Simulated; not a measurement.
# BH4NSSi: molecular dynamics

Purpose: to follow the molecule's vibrations and see whether its bonds hold. The start is relaxed first. Runs: 100 steps of 0.5 fs at constant energy (fourth-order Milne integrator), with velocities drawn for 1000 K; 100 steps of 0.5 fs at constant energy, with velocities drawn for 300 K; 100 steps of 0.5 fs under a Langevin thermostat at 300 K. SMILES of the start: S[SiH]1BN1.

Program: an electronic-structure code. Level of theory: RKS r2SCAN-D4/STO-3G. These are calculated values, not measurements.

## (1) The starting structure

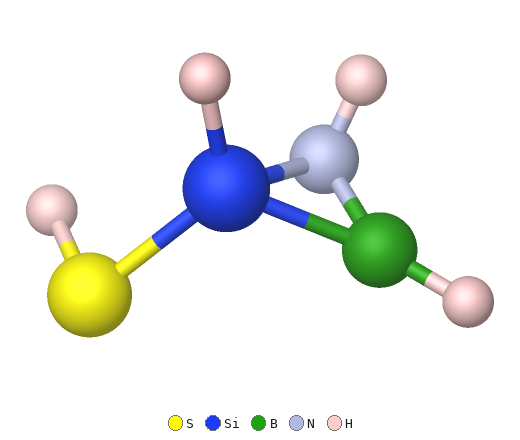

The starting structure, seen from a chosen angle (sulfur yellow, silicon blue, boron green, nitrogen light blue, hydrogen pink).

Structure file:

```xyz
8

S    -2.1855   -0.7630    0.0852
Si   -0.3139    0.0336    0.6519
B     1.2123   -0.8766   -0.2241
N     0.6904    0.4156   -0.7718
H    -2.5382    0.4538   -0.6487
H    -0.2109    1.1744    1.5972
H     2.1254   -1.6921   -0.2096
H     1.3126    1.1972   -0.5359
```

## (2) Relaxing the start

input.yaml reads:

```yaml
crystal:
  periodic: [false, false, false]
  atoms:
    - { symbol: S, position_ang: [-2.1855, -0.763, 0.0852] }
    - { symbol: Si, position_ang: [-0.3139, 0.0336, 0.6519] }
    - { symbol: B, position_ang: [1.2123, -0.8766, -0.2241] }
    - { symbol: "N", position_ang: [0.6904, 0.4156, -0.7718] }
    - { symbol: H, position_ang: [-2.5382, 0.4538, -0.6487] }
    - { symbol: H, position_ang: [-0.2109, 1.1744, 1.5972] }
    - { symbol: H, position_ang: [2.1254, -1.6921, -0.2096] }
    - { symbol: H, position_ang: [1.3126, 1.1972, -0.5359] }
basis:
  gaussian: { orbitals: STO-3G }
hamiltonian:
  xc: r2scan
  dispersion: d4
relax:
  f_tol: 0.02
  max_steps: 40
scf:
  lower_state_search: "off"
output:
  orbitals: {}
```

The run is started by

```sh
$ dft run input.yaml --threads 1 --pin off --max-ram 2048MiB --backend cpu --events-out ev --progress --plain --runs-dir out
```

Log, cut to the lines that bear on the results:

```text
Warning: RAYON_NUM_THREADS=1 ignored (pool sized by the plan → 1); use --threads N
[...]
Functional definition: r2SCAN
[...]
425 factors; integrals over basis functions are off by at most 2.2e-5 eV
[...]
mean field -20701.25012301 eV, -760.7569102092 hartree, gradient 9.7e-6 eV, S^2 0.000000; 0 other end points of the search recorded, 0 dependent functions left out
[...]
reference -20701.25012888 eV, -760.7569104249 hartree; 23, 23 occupied and 9, 9 virtual orbitals, 425 factors
relax step   1: F+E_penalty+E_count = -20701.29292331 eV  Δ(F+E_penalty+E_count) = +0.000e0 eV  max|allowed force component| = 2.683e0 eV/Å  Δτ_max = 0.0000 Å  (13 SCF iters, accepted)
[...]
relax step   3: F+E_penalty+E_count = -20702.43068090 eV  Δ(F+E_penalty+E_count) = -3.170e-1 eV  max|allowed force component| = 1.903e0 eV/Å  Δτ_max = 0.1906 Å  (18 SCF iters, accepted)
[...]
relax step   5: F+E_penalty+E_count = -20703.01541617 eV  Δ(F+E_penalty+E_count) = -1.772e-1 eV  max|allowed force component| = 1.428e0 eV/Å  Δτ_max = 0.2000 Å  (23 SCF iters, accepted)
[...]
relax step   7: F+E_penalty+E_count = -20703.03155299 eV  Δ(F+E_penalty+E_count) = +1.039e-2 eV  max|allowed force component| = 4.062e-1 eV/Å  Δτ_max = 0.1996 Å  (18 SCF iters, rejected (line search))
[...]
relax step   9: F+E_penalty+E_count = -20703.06876467 eV  Δ(F+E_penalty+E_count) = -1.520e-3 eV  max|allowed force component| = 1.871e-1 eV/Å  Δτ_max = 0.0416 Å  (18 SCF iters, accepted)
[...]
relax step  10: F+E_penalty+E_count = -20703.07014153 eV  Δ(F+E_penalty+E_count) = -1.377e-3 eV  max|allowed force component| = 4.258e-2 eV/Å  Δτ_max = 0.0202 Å  (18 SCF iters, accepted)
[...]
relax step  11: F+E_penalty+E_count = -20703.07041345 eV  Δ(F+E_penalty+E_count) = -2.719e-4 eV  max|allowed force component| = 1.847e-2 eV/Å  Δτ_max = 0.0180 Å  (18 SCF iters, accepted)
Total energy: -20703.07041942 eV, -760.8238048687 hartree
Atom 0 at    -2.195381    -0.554744    -0.364871 Å, force    -0.016554    -0.004817    -0.010063 eV/Å
Atom 1 at    -0.331806    -0.102219     0.542122 Å, force    -0.011555     0.014340     0.012202 eV/Å
Atom 2 at     1.342982    -0.798952     0.014788 Å, force     0.016276     0.000860    -0.018468 eV/Å
Atom 3 at     0.971266     0.383437    -0.566739 Å, force    -0.000624    -0.008708     0.006317 eV/Å
Atom 4 at    -2.774484     0.611992     0.023562 Å, force     0.007539    -0.004713     0.001895 eV/Å
Atom 5 at    -0.520330     0.895064     1.583229 Å, force     0.001065     0.004424     0.005609 eV/Å
Atom 6 at     2.237784    -1.544594    -0.020324 Å, force     0.000929    -0.003503     0.004449 eV/Å
Atom 7 at     1.362170     1.052916    -1.267567 Å, force     0.002924     0.002117    -0.001942 eV/Å
Dipole moment:    -0.066389     0.357344     0.018936 e Å
Checks for a lower state left out: stability, starts, cluster_reference, orbital_swaps, neighbouring_geometries, increment
```

It took 34 s on 1 thread of Intel Xeon Platinum 8259CL at 2.50GHz (Skylake/Cascade Lake), shared host; peak memory 0.16 GiB.

The steps of the relaxation:

```
step  energy from step 1 (eV)  largest force component (eV/Å)
   1                   0.0000                          2.6832
   2                  -0.8207                          2.0715
   3                  -1.1378                          1.9031
   4                  -1.5453                          0.9901
   5                  -1.7225                          1.4278
   6                  -1.7490                          0.8304
  7x                  -1.7386                          0.4062
   8                  -1.7743                          0.1409
   9                  -1.7758                          0.1871
  10                  -1.7772                          0.0426
  11                  -1.7775                          0.0185
```

Step 1 is the start. 1 step was tried and not accepted (marked x).

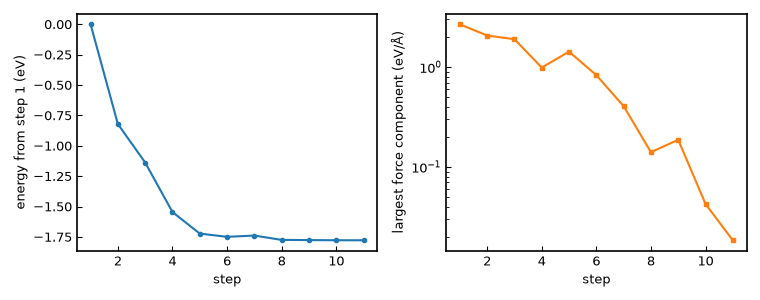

How energy and force went from step to step.

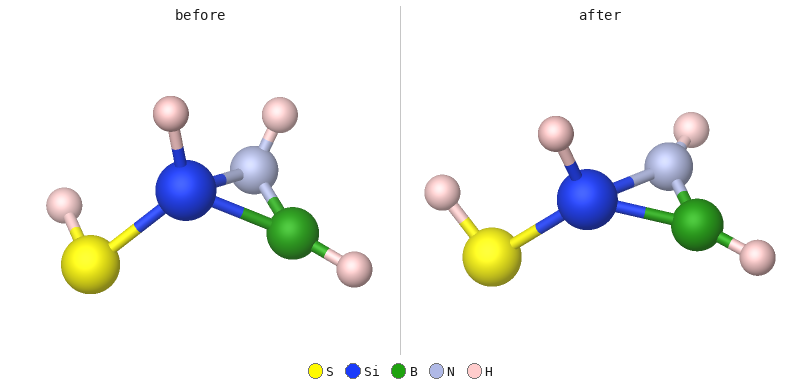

Before and after, at one scale.

After: Bond lengths: S1–Si2 2.121 Å, Si2–B3 1.889 Å, Si2–N4 1.779 Å, B3–N4 1.369 Å, S1–H5 1.359 Å, Si2–H6 1.454 Å, B3–H7 1.165 Å, N4–H8 1.045 Å. Angles: S1–Si2–B3 125.5°, S1–Si2–N4 115.8°, S1–Si2–H6 109.8°, B3–Si2–N4 43.7°, B3–Si2–H6 124.6°, N4–Si2–H6 110.7°, Si2–S1–H5 94.0°, Si2–B3–N4 63.9°, Si2–B3–H7 157.7°, N4–B3–H7 138.4°, Si2–N4–B3 72.4°, Si2–N4–H8 150.1°, B3–N4–H8 137.4°.

## (3) Run 1

100 steps of 0.5 fs at constant energy (fourth-order milne integrator), with velocities drawn for 1000 K, from the relaxed start.

input.yaml reads:

```yaml
crystal:
  periodic: [false, false, false]
  atoms:
    - { symbol: S, position_ang: [-2.195381, -0.554744, -0.364871] }
    - { symbol: Si, position_ang: [-0.331806, -0.102219, 0.542122] }
    - { symbol: B, position_ang: [1.342982, -0.798952, 0.014788] }
    - { symbol: "N", position_ang: [0.971266, 0.383437, -0.566739] }
    - { symbol: H, position_ang: [-2.774484, 0.611992, 0.023562] }
    - { symbol: H, position_ang: [-0.52033, 0.895064, 1.583229] }
    - { symbol: H, position_ang: [2.237784, -1.544594, -0.020324] }
    - { symbol: H, position_ang: [1.36217, 1.052916, -1.267567] }
basis:
  gaussian: { orbitals: STO-3G }
hamiltonian:
  xc: r2scan
  dispersion: d4
md:
  timestep: 0.5
  n_steps: 100
  ensemble: nve_milne
  temperature: 1000.0
  initial_velocities: maxwell_boltzmann
  seed: 831548
scf:
  lower_state_search: "off"
```

The run is started by

```sh
$ dft run input.yaml --threads 1 --pin off --max-ram 2048MiB --backend cpu --events-out ev --progress --plain --runs-dir out
```

Log, cut to the lines that bear on the results:

```text
Warning: RAYON_NUM_THREADS=1 ignored (pool sized by the plan → 1); use --threads N
[...]
Functional definition: r2SCAN
[...]
425 factors; integrals over basis functions are off by at most 1.2e-5 eV
[...]
mean field -20703.02817320 eV, -760.8222523484 hartree, gradient 8.1e-6 eV, S^2 0.000000; 0 other end points of the search recorded, 0 dependent functions left out
[...]
reference -20703.02817921 eV, -760.8222525694 hartree; 23, 23 occupied and 9, 9 virtual orbitals, 425 factors
md step     0: t =     0.00 fs  T =  1000.0 K  F+E_penalty+E_count = -20703.07040145 eV  E_kin = 0.775560 eV  conserved = -20702.29484146 eV  (13 SCF iters)
[...]
md step    12: t =     6.00 fs  T =   414.3 K  F+E_penalty+E_count = -20702.61586820 eV  E_kin = 0.321331 eV  conserved = -20702.29453677 eV  (19 SCF iters, 3 dispersion substeps)
[...]
md step    24: t =    12.00 fs  T =   299.5 K  F+E_penalty+E_count = -20702.52729302 eV  E_kin = 0.232285 eV  conserved = -20702.29500758 eV  (19 SCF iters, 3 dispersion substeps)
[...]
md step    36: t =    18.00 fs  T =   487.8 K  F+E_penalty+E_count = -20702.67290794 eV  E_kin = 0.378296 eV  conserved = -20702.29461180 eV  (19 SCF iters, 3 dispersion substeps)
[...]
md step    48: t =    24.00 fs  T =   408.2 K  F+E_penalty+E_count = -20702.61155659 eV  E_kin = 0.316612 eV  conserved = -20702.29494467 eV  (19 SCF iters, 3 dispersion substeps)
md step    49: t =    24.50 fs  T =   409.1 K  F+E_penalty+E_count = -20702.61220174 eV  E_kin = 0.317299 eV  conserved = -20702.29490255 eV  (18 SCF iters, 3 dispersion substeps)
```

## (4) More of the same log: dynamics from the start

The log, continued, cut to the lines that bear on the results:

```text
md step    50: t =    25.00 fs  T =   461.6 K  F+E_penalty+E_count = -20702.65282880 eV  E_kin = 0.357983 eV  conserved = -20702.29484542 eV  (19 SCF iters, 3 dispersion substeps)
[...]
md step    62: t =    31.00 fs  T =   428.1 K  F+E_penalty+E_count = -20702.62671833 eV  E_kin = 0.331984 eV  conserved = -20702.29473467 eV  (19 SCF iters, 3 dispersion substeps)
[...]
md step    74: t =    37.00 fs  T =   526.2 K  F+E_penalty+E_count = -20702.70278807 eV  E_kin = 0.408073 eV  conserved = -20702.29471541 eV  (19 SCF iters, 3 dispersion substeps)
[...]
md step    86: t =    43.00 fs  T =   633.9 K  F+E_penalty+E_count = -20702.78643531 eV  E_kin = 0.491651 eV  conserved = -20702.29478460 eV  (19 SCF iters, 3 dispersion substeps)
[...]
Total energy: -20702.64763913 eV, -760.8082679794 hartree
Atom 0 at    -2.196422    -0.562423    -0.394394 Å, force     1.170242     0.449379     0.898977 eV/Å
Atom 1 at    -0.288344    -0.107406     0.599623 Å, force    -3.207151     0.270798    -1.090260 eV/Å
Atom 2 at     1.270563    -0.771978    -0.003852 Å, force     4.447385    -3.141783     0.462929 eV/Å
Atom 3 at     0.943801     0.385532    -0.609122 Å, force    -0.855380     0.784424    -0.047454 eV/Å
Atom 4 at    -2.692387     0.633326     0.016062 Å, force    -0.246451    -0.008496    -0.101304 eV/Å
Atom 5 at    -0.445055     0.925574     1.564021 Å, force    -0.176377     0.533901     0.624933 eV/Å
Atom 6 at     2.194827    -1.589864     0.164581 Å, force    -1.440836     1.453608    -0.784373 eV/Å
Atom 7 at     1.228233     1.116726    -1.300018 Å, force     0.308568    -0.341831     0.036553 eV/Å
Dipole moment:    -0.042523     0.390395     0.034792 e Å
Checks for a lower state left out: stability, starts, cluster_reference, orbital_swaps, neighbouring_geometries, increment
```

It took 3.4 min on 1 thread of Intel Xeon Platinum 8259CL at 2.50GHz (Skylake/Cascade Lake), shared host; peak memory 0.2 GiB.

## (5) What the atoms did

One step in 4; energies are changes from step 0:

```
time (fs)  T (K)  potential energy change (meV/atom)  total energy change (meV/atom)
      0.0   1000                                 0.0                            0.00
      2.0    655                                33.5                            0.00
      4.0    664                                32.6                           -0.01
      6.0    414                                56.8                            0.04
      8.0    163                                81.2                            0.02
     10.0    364                                61.6                            0.03
     12.0    300                                67.9                           -0.02
     14.0    416                                56.6                           -0.01
     16.0    630                                35.8                            0.00
     18.0    488                                49.7                            0.03
     20.0    653                                33.6                            0.03
     22.0    761                                23.2                            0.02
     24.0    408                                57.4                           -0.01
     26.0    580                                40.7                           -0.01
     28.0    418                                56.5                            0.01
     30.0    311                                66.8                            0.01
     32.0    566                                42.1                            0.04
     34.0    437                                54.6                            0.01
     36.0    354                                62.7                            0.01
     38.0    582                                40.5                           -0.01
     40.0    402                                58.0                            0.02
     42.0    484                                50.0                            0.00
     44.0    694                                29.7                            0.04
     46.0    404                                57.7                           -0.01
     48.0    572                                41.5                            0.03
     50.0    455                                52.8                           -0.01
```

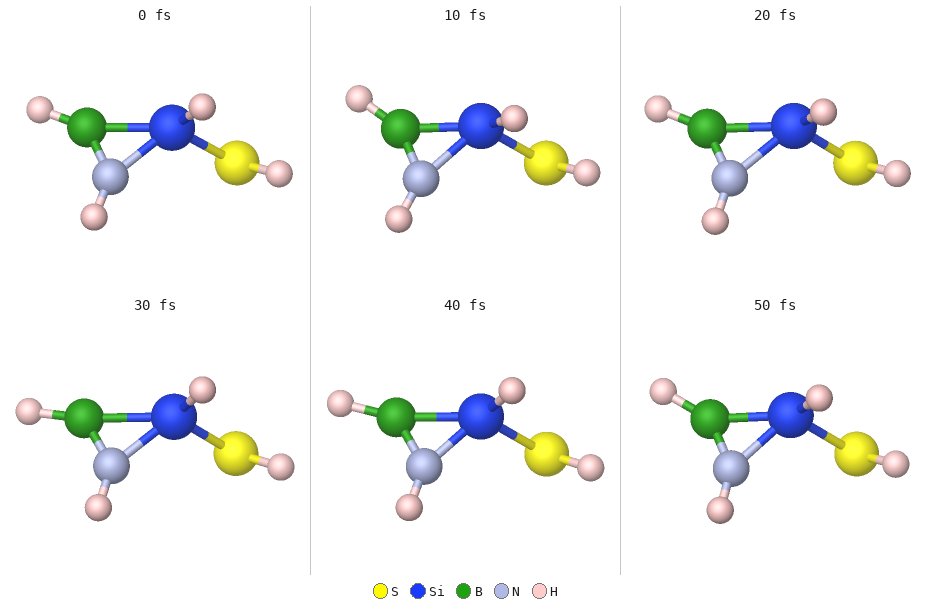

The system at six times, viewed from a chosen angle. Sticks join atoms within a bonding distance in each frame.

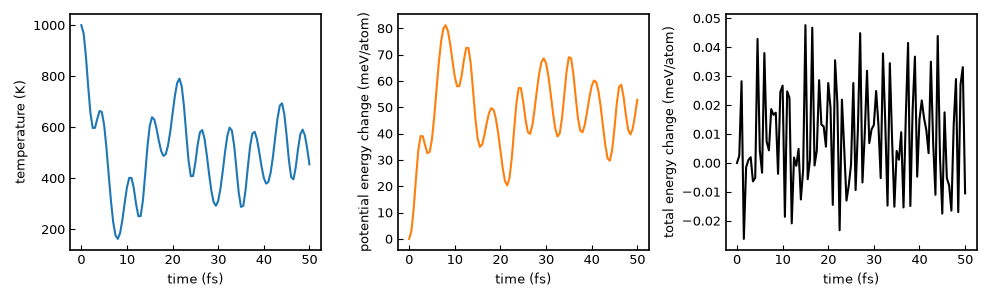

Time series of the run, each on its own scale.

## (6) Snapshots as a file

Extended XYZ, with forces in eV/Å:

```xyz
8
time_fs=6.0 T=414 dE=0.4545
S    -2.183   -0.551   -0.366    0.070   -0.099    0.019
Si   -0.310   -0.134    0.551   -3.536    2.194    0.744
B     1.268   -0.760   -0.001    4.110   -3.866    1.236
N     0.965    0.414   -0.574    0.171    0.198   -0.876
H    -2.729    0.624    0.043   -0.023   -0.034   -0.031
H    -0.597    1.002    1.446    0.318   -0.496    0.016
H     2.111   -1.641    0.205   -1.021    1.558   -0.954
H     1.419    0.943   -1.342   -0.088    0.545   -0.154
8
time_fs=12.5 T=252 dE=0.5804
S    -2.170   -0.548   -0.366   -0.292   -0.266   -0.088
Si   -0.327   -0.142    0.567   -1.459    1.736   -0.607
B     1.280   -0.791    0.010   -1.472    4.026   -1.172
N     0.966    0.441   -0.600    0.675   -2.719    0.685
H    -2.694    0.629    0.053   -0.161    0.042   -0.044
H    -0.594    1.023    1.368    0.072    0.094    0.674
H     1.995   -1.564    0.166    3.056   -2.802   -0.007
H     1.414    0.957   -1.412   -0.419   -0.110    0.560
8
time_fs=19.0 T=528 dE=0.3660
S    -2.161   -0.547   -0.368   -0.987   -0.035   -0.285
Si   -0.366   -0.125    0.578    1.737    1.299   -0.184
B     1.324   -0.780    0.000    2.190   -1.860   -0.333
N     0.978    0.401   -0.606   -0.820   -0.945    0.943
H    -2.713    0.630    0.038   -0.108   -0.142   -0.134
H    -0.552    1.018    1.495    0.029   -0.523   -0.164
H     2.240   -1.700   -0.030   -2.111    2.292    0.046
H     1.314    1.015   -1.385    0.071   -0.087    0.112
8
time_fs=25.0 T=462 dE=0.4176
S    -2.163   -0.548   -0.373   -0.921   -0.239   -0.415
Si   -0.381   -0.094    0.583    3.628   -1.014   -0.818
B     1.393   -0.785   -0.018   -3.522    0.951    1.278
N     0.968    0.340   -0.587   -1.904    2.000    0.214
H    -2.776    0.607   -0.013   -0.064    0.092   -0.002
H    -0.504    0.892    1.618   -0.124    0.435    0.201
H     2.195   -1.481   -0.222    2.542   -2.287   -0.142
H     1.242    1.030   -1.313    0.365    0.062   -0.315
8
time_fs=31.0 T=428 dE=0.4437
S    -2.175   -0.551   -0.382   -0.389   -0.058   -0.060
Si   -0.356   -0.073    0.582    1.712   -0.977    0.530
B     1.409   -0.805   -0.011    0.359   -1.632   -0.226
N     0.920    0.326   -0.568    0.235    1.880   -0.737
H    -2.848    0.593   -0.068    0.231   -0.045    0.088
H    -0.491    0.851    1.741    0.007   -0.246   -0.794
H     2.410   -1.523   -0.324   -2.023    1.265    1.072
H     1.255    1.021   -1.285   -0.132   -0.187    0.127
8
time_fs=37.5 T=576 dE=0.3295
S    -2.191   -0.556   -0.393    0.624   -0.142    0.369
Si   -0.306   -0.067    0.583   -1.155   -2.158   -0.008
B     1.388   -0.843   -0.001   -1.970    2.381   -0.398
N     0.875    0.351   -0.562    2.747   -0.837   -0.689
H    -2.856    0.587   -0.089    0.173    0.170    0.204
H    -0.488    0.807    1.701   -0.060    0.598    0.362
H     2.378   -1.436   -0.171   -0.176   -0.244    0.183
H     1.253    1.013   -1.274   -0.182    0.232   -0.023
8
time_fs=44.0 T=694 dE=0.2377
S    -2.200   -0.561   -0.398    1.116    0.329    0.807
Si   -0.273   -0.086    0.588   -3.833    0.005    0.891
B     1.308   -0.810    0.001    1.063    0.179   -0.084
N     0.899    0.364   -0.576    0.741    0.361   -0.660
H    -2.785    0.618   -0.042    0.103   -0.086    0.023
H    -0.487    0.896    1.682    0.182   -0.411   -0.536
H     2.269   -1.441    0.014    0.285   -0.494   -0.183
H     1.197    1.071   -1.270    0.343    0.118   -0.259
8
time_fs=50.0 T=455 dE=0.4228
S    -2.196   -0.562   -0.394    1.170    0.449    0.899
Si   -0.288   -0.107    0.600   -3.207    0.271   -1.090
B     1.271   -0.772   -0.004    4.447   -3.142    0.463
N     0.944    0.386   -0.609   -0.855    0.784   -0.048
H    -2.692    0.633    0.016   -0.246   -0.009   -0.101
H    -0.445    0.926    1.564   -0.176    0.534    0.625
H     2.195   -1.590    0.165   -1.441    1.454   -0.784
H     1.228    1.117   -1.300    0.309   -0.342    0.037
```

Reading of run 1. The temperature starts at 1000 K and averages 482 K in the second half, where it ranges from 288 to 694 K; a mean near half the start is what vibrations about a minimum give, since they share energy equally between motion and strain. The total energy strays from its start by at most 0.05 meV/atom, under 0.1 % of the mean kinetic energy, so a step of 0.5 fs is short enough over this time. The bonding pattern survives the run.

## (7) Run 2

100 steps of 0.5 fs at constant energy, with velocities drawn for 300 K, from the relaxed start.

input.yaml: that of step 3 with these lines changed.

```diff
@@ -19,6 +19,6 @@
   n_steps: 100
-  ensemble: nve_milne
-  temperature: 1000.0
+  ensemble: nve
+  temperature: 300.0
   initial_velocities: maxwell_boltzmann
-  seed: 831548
+  seed: 869015
 scf:
```

The run is started by

```sh
$ dft run input.yaml --threads 1 --pin off --max-ram 2048MiB --backend cpu --events-out ev --progress --plain --runs-dir out
```

Log, cut to the lines that bear on the results:

```text
Warning: RAYON_NUM_THREADS=1 ignored (pool sized by the plan → 1); use --threads N
[...]
Functional definition: r2SCAN
[...]
425 factors; integrals over basis functions are off by at most 1.2e-5 eV
[...]
mean field -20703.02817320 eV, -760.8222523484 hartree, gradient 8.1e-6 eV, S^2 0.000000; 0 other end points of the search recorded, 0 dependent functions left out
[...]
reference -20703.02817921 eV, -760.8222525694 hartree; 23, 23 occupied and 9, 9 virtual orbitals, 425 factors
md step     0: t =     0.00 fs  T =   300.0 K  F+E_penalty+E_count = -20703.07040145 eV  E_kin = 0.232668 eV  conserved = -20702.83773345 eV  (13 SCF iters)
[...]
md step    12: t =     6.00 fs  T =   139.1 K  F+E_penalty+E_count = -20702.94525426 eV  E_kin = 0.107902 eV  conserved = -20702.83735207 eV  (19 SCF iters)
[...]
md step    24: t =    12.00 fs  T =    76.3 K  F+E_penalty+E_count = -20702.89632128 eV  E_kin = 0.059162 eV  conserved = -20702.83715907 eV  (12 SCF iters)
[...]
md step    36: t =    18.00 fs  T =   182.1 K  F+E_penalty+E_count = -20702.97830329 eV  E_kin = 0.141210 eV  conserved = -20702.83709364 eV  (19 SCF iters)
[...]
md step    48: t =    24.00 fs  T =   179.3 K  F+E_penalty+E_count = -20702.97589741 eV  E_kin = 0.139026 eV  conserved = -20702.83687180 eV  (19 SCF iters)
md step    49: t =    24.50 fs  T =   173.4 K  F+E_penalty+E_count = -20702.97136846 eV  E_kin = 0.134499 eV  conserved = -20702.83686963 eV  (19 SCF iters)
```

## (8) The log goes on: dynamics from the start

The log, continued, cut to the lines that bear on the results:

```text
md step    50: t =    25.00 fs  T =   172.8 K  F+E_penalty+E_count = -20702.97102932 eV  E_kin = 0.134047 eV  conserved = -20702.83698192 eV  (19 SCF iters)
[...]
md step    62: t =    31.00 fs  T =    99.0 K  F+E_penalty+E_count = -20702.91374088 eV  E_kin = 0.076761 eV  conserved = -20702.83698029 eV  (12 SCF iters)
[...]
md step    74: t =    37.00 fs  T =   155.0 K  F+E_penalty+E_count = -20702.95748009 eV  E_kin = 0.120192 eV  conserved = -20702.83728762 eV  (12 SCF iters)
[...]
md step    86: t =    43.00 fs  T =   187.2 K  F+E_penalty+E_count = -20702.98253928 eV  E_kin = 0.145212 eV  conserved = -20702.83732696 eV  (12 SCF iters)
[...]
md step    98: t =    49.00 fs  T =   136.9 K  F+E_penalty+E_count = -20702.94335281 eV  E_kin = 0.106180 eV  conserved = -20702.83717269 eV  (12 SCF iters)
[...]
Total energy: -20702.93825434 eV, -760.8189478915 hartree
Atom 0 at    -2.182679    -0.555776    -0.371998 Å, force    -0.352938     0.356315     0.075492 eV/Å
Atom 1 at    -0.351529    -0.082908     0.561815 Å, force     1.293948    -0.555038    -0.314345 eV/Å
Atom 2 at     1.342524    -0.806762    -0.007295 Å, force     0.266578    -0.756180     0.730203 eV/Å
Atom 3 at     0.980093     0.370525    -0.586954 Å, force    -0.262810     0.334751     0.047077 eV/Å
Atom 4 at    -2.809444     0.552687     0.133899 Å, force     0.071177    -0.296559    -0.171759 eV/Å
Atom 5 at    -0.599687     0.792129     1.715247 Å, force     0.240289     0.094254    -0.469355 eV/Å
Atom 6 at     2.295771    -1.541905    -0.022434 Å, force    -0.955141     0.577078    -0.042322 eV/Å
Atom 7 at     1.446272     0.970445    -1.312121 Å, force    -0.301103     0.245378     0.145008 eV/Å
Dipole moment:    -0.098904     0.363876     0.043684 e Å
Checks for a lower state left out: stability, starts, cluster_reference, orbital_swaps, neighbouring_geometries, increment
```

Run time: 3.4 min. Hardware: 1 thread of Intel Xeon Platinum 8259CL at 2.50GHz (Skylake/Cascade Lake), shared host; peak memory 0.2 GiB.

(Continued in part 2 of 2.)
